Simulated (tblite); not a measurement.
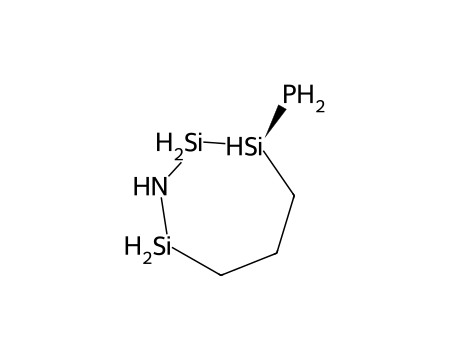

The picture comes from a calculation with tblite.

Question: Transcribe the drawing into SMILES.

Answer: P[Si@H]1CCC[SiH2]N[SiH2]1

Question: Give the formula, hydrogens included.

Answer: C3H14NPSi3.

Question: An optimisation with GFN2-xTB gave a structure of which point group?

Answer: C1.

The GFN2-xTB harmonic vibrations run behind this (22 atoms in its input) took 2.6 s of wall time on one thread of Arm Neoverse N1, with a peak memory of 0.18 GiB. The host was shared with other jobs, which can slow a run.
